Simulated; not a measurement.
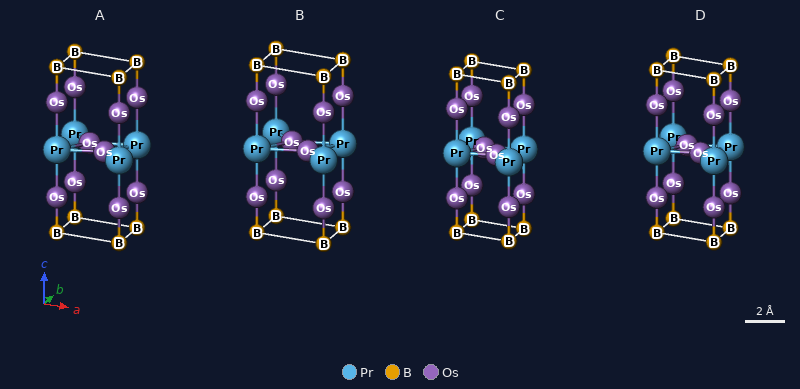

4 geometries from one relaxation of a crystal of PrBOs$_{4}$ (a generated structure, set up in P6/mmm) (coarse preliminary run), in shuffled order. The picture is a ball-and-stick view of the cell of the calculation, seen slightly off an axis.

These are results of an electronic-structure code, DFT PBE, scalar-relativistic, plane waves, PAW; 4f electrons in the core of a trivalent norm-conserving potential, not measurements. Settings: plane-wave cutoff 660 eV; k-point mesh 6 × 6 × 2; occupations gaussian; smearing width 0.1 eV; no spin polarisation; cell and atoms relaxed; force threshold 0.04 eV/Å; at most 70 steps.

Put them in the order of the run, from the start to the converged end.

Answer. C, D, A, B. They are steps 0, 2, 4, 10, at +26.692 eV per cell of the calculation, +7.905 eV per cell of the calculation, +1.277 eV per cell of the calculation relative to the last. Over 8 accepted moves (10 points after the start) the energy falls by 26.692 eV per cell of the calculation. The largest force component goes from 2.1 to 0.0027 eV/Å. The pressure goes from 171.05 to 0.07 GPa. The SCF was repeated twice at an unchanged geometry on a basis and grid sized afresh for the cell, which shifted the energy by 0.118 eV per cell of the calculation at most. The largest moves relative to the cell, 0.034 Å, are those of Os atoms. B and Pr stay in place. Cell: a = b 3.691 → 4.735 Å (+28.3 %), c 8.455 → 8.936 Å (+5.7 %). Volume +74.0 %. Some distances before and after: Os–Pr 2.131 → 2.734 Å, Os–Os 2.131 → 2.734 Å, Os–Pr 2.389 → 2.558 Å, B–Os 1.839 → 1.909 Å. The space group stays P6/mmm (No. 191). Cost: 2.2 min on 1 thread of Intel(R) Xeon(R) Processor @ 2.70GHz, with other jobs on the host, peak memory 0.59 GiB.

Limits of the set-up: the k-point mesh is coarse for a cell with partly filled bands.
